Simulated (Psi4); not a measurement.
# CF2I (SMILES F[C](F)I) at UHSE06/def2-SVP (core potential)

What is the vertical doublet–quartet gap of CF2I at UHSE06/def2-SVP (core potential)? 

The calculation is run with Psi4 1.11.

### Step 1. The system as given

The species is CF2I (4 atoms), typed as a doublet with charge 0. As SMILES, `F[C](F)I`. The coordinates come from a PBE0-D4/def2-TZVP relaxation.

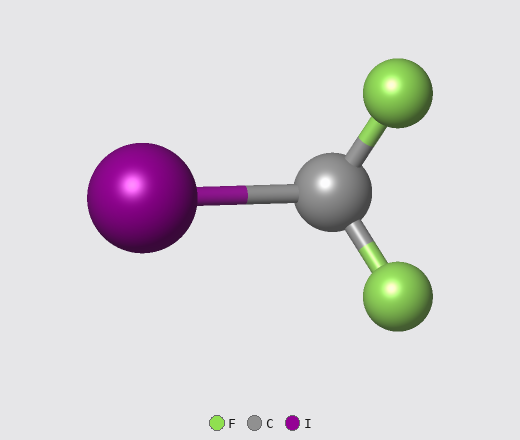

Viewed from a chosen angle; fluorine green, carbon grey, iodine purple.

### Step 2. The energy at UHSE06/def2-SVP (core potential)

Input file cf2i.xyz:

```xyz
4
CF2I
F      1.211500     0.084400     0.645900
C     -0.052600    -0.099200     0.339800
F     -0.252800    -1.355400     0.012400
I     -0.850600     1.309900    -1.018500
```

Input file run.py:

```python
import psi4

psi4.set_memory('1600 MB')
psi4.set_num_threads(1)
psi4.core.set_output_file('run.log', False)

with open('cf2i.xyz') as f:
    atoms = ''.join(f.readlines()[2:])
m = psi4.geometry('0 2\n' + atoms + 'symmetry c1')

options = {'basis': 'def2-SVP', 'reference': 'uks', 'puream': True, 'e_convergence': 1e-09, 'd_convergence': 1e-08, 'scf_type': 'pk', 'dft_radial_points': 99, 'dft_spherical_points': 590, 'maxiter': 200}
psi4.set_options(options)

e = psi4.energy("HSE06", molecule=m)
print(f'HSE06 energy: {e:.10f} Eh')
```

Run with:

```
python run.py
```

run.log:

```text
=> Loading Basis Set <=

    Name: DEF2-SVP
    Role: ORBITAL
    Keyword: BASIS

    !!!  WARNING: ECP capability is in beta. Please check occupations closely.  !!!

         ---------------------------------------------------------
                                   SCF
                              UKS Reference
                        1 Threads,   1525 MiB Core
         ---------------------------------------------------------

  ==> Geometry <==

    Molecular point group: c1
    Full point group: C1

    Geometry (in Angstrom), charge = 0, multiplicity = 2:

       Center              X                  Y                   Z               Mass
    ------------   -----------------  -----------------  -----------------  -----------------
         F            1.722306793441    -0.712060029771     1.282797352910    18.998403162730
         C            0.458206793441    -0.895660029771     0.976697352910    12.000000000000
         F            0.258006793441    -2.151860029771     0.649297352910    18.998403162730
         I           -0.339793206559     0.513439970229    -0.381602647090   126.904471900000

  Running in c1 symmetry.

[... 142 lines left out ...]
   @UKS iter SAD:  -532.16893762794348   -5.32169e+02   0.00000e+00
[... 2 lines left out ...]
   @UKS iter   3:  -535.00051454864513   -4.01290e-01   3.22914e-03 ADIIS/DIIS
[... 2 lines left out ...]
   @UKS iter   6:  -535.03131269716960   -1.75870e-04   1.31502e-04 ADIIS/DIIS
[... 2 lines left out ...]
   @UKS iter   9:  -535.03137571714740   -6.87836e-07   4.80255e-06 DIIS
[... 2 lines left out ...]
   @UKS iter  12:  -535.03137582706734   -7.03085e-09   2.35142e-07 DIIS
[... 2 lines left out ...]
   @UKS iter  15:  -535.03137583633713   -1.66199e-09   8.62489e-09 DIIS
[... 2 lines left out ...]
   @UKS iter  18:  -535.03137583642854   -2.00419e-09   2.15376e-09 DIIS
[... 2 lines left out ...]
   @UKS iter  21:  -535.03137583710634   -4.48722e-10   1.88538e-09 DIIS
[... 10 lines left out ...]
   @S^2 Expected:                7.500000000E-01
[... 2 lines left out ...]
   @S   Observed:                5.000000000E-01
[... 38 lines left out ...]
    Final Occupation by Irrep:
              A
    DOCC [    24 ]
    SOCC [     1 ]
    NA   [    25 ]
    NB   [    24 ]

  @UKS Final Energy:  -535.03137583710634

   => Energetics <=

    Nuclear Repulsion Energy =            182.5720599958548860
    One-Electron Energy =               -1210.2143854622277104
    Two-Electron Energy =                 530.0946887145885285
    DFT Exchange-Correlation Energy =     -37.4837390853221279
    Empirical Dispersion Energy =           0.0000000000000000
    VV10 Nonlocal Energy =                  0.0000000000000000
    Total Energy =                       -535.0313758371063386

  UHF NO Occupations:
  HONO-2 :   23  A 1.9996950
  HONO-1 :   24  A 1.9984471
  HONO-0 :   25  A 1.0000000
  LUNO+0 :   26  A 0.0015529
  LUNO+1 :   27  A 0.0003050
  LUNO+2 :   28  A 0.0000945
  LUNO+3 :   29  A 0.0000806

Computation Completed

Properties will be evaluated at   0.000000,   0.000000,   0.000000 [a0]

Properties computed using the SCF density matrix

 Multipole Moments:

 ------------------------------------------------------------------------------------
     Multipole            Electronic (a.u.)      Nuclear  (a.u.)        Total (a.u.)
 ------------------------------------------------------------------------------------

 L = 1.  Multiply by 2.5417464519 to convert [e a0] to [Debye]
 Dipole X            :        -22.9263275           22.8226625           -0.1036650
 Dipole Y            :         34.7582148          -34.6070108            0.1512039
 Dipole Z            :        -26.0103390           25.9061993           -0.1041397
 Magnitude           :                                                    0.2108415

 ------------------------------------------------------------------------------------

	total time  =         43 seconds =       0.72 minutes
```

On the terminal:

```text
HSE06 energy: -535.0313758371 Eh
```

Wall time 45 s (1 thread of AMD EPYC 7R43 (Zen 3), shared host); peak memory 0.62 GiB.

### Step 3. The quartet: energy and forces at UHSE06/def2-SVP (core potential)

Input file input.in:

```
memory 1.6 GB

molecule system {
  0 4
  F
  C 1 R2
  F 2 R3 1 A3
  I 2 R4 3 A4 1 D4

  R2 = 1.313528
  R3 = 1.31351
  A3 = 109.7821
  R4 = 2.11361
  A4 = 114.82595
  D4 = 131.15374
  units angstrom
  symmetry c1
}

set globals {
  reference uks
  puream true
  e_convergence 1e-09
  d_convergence 1e-08
  scf_type pk
  dft_radial_points 99
  dft_spherical_points 590
  maxiter 200
}

e, wfn = gradient('hse06/def2-SVP', return_wfn=True)
```

Run with:

```
psi4 input.in input.out -n 1
```

input.out, shortened:

```text
[...]
    !!!  WARNING: ECP capability is in beta. Please check occupations closely.  !!!
[...]
  Running in c1 symmetry.
[...]
   @UKS iter   4:  -534.85003127404059   -7.59651e-04   4.51360e-04 ADIIS/DIIS
[...]
   @UKS iter  20:  -534.85079238174944    2.25373e-09   1.32030e-07 DIIS
[...]
  -Total Gradient:
     Atom            X                  Y                   Z
    ------   -----------------  -----------------  -----------------
       1       -0.007346442453    -0.007706893808     0.026549260438
       2       -0.050862708736     0.048867563365     0.034376540521
       3       -0.007345565899     0.022388181223    -0.016243142034
       4        0.065549511559    -0.063566937085    -0.044694825429
[...]
```

Run time: 56 s. Hardware: 1 thread of AMD EPYC 7R43 (Zen 3), shared host; peak memory 0.62 GiB.

### Step 4. What came out

At UHSE06/def2-SVP (core potential):

```
                                        quantity          value
                           doublet: total energy  -535.03138 Eh
                          doublet: dipole moment         0.54 D
     doublet: HOMO energy (highest over α and β)       -6.44 eV
      doublet: LUMO energy (lowest over α and β)       -2.88 eV
                                   doublet: ⟨S²⟩          0.754
                           quartet: total energy  -534.85079 Eh
                          quartet: dipole moment         1.73 D
     quartet: HOMO energy (highest over α and β)       -2.89 eV
                                   quartet: ⟨S²⟩          3.756
               quartet: largest force on an atom     5.228 eV/Å
vertical energy of the quartet above the doublet       4.914 eV
```

At this shape the quartet lies 4.91 eV (474 kJ/mol) above the doublet.
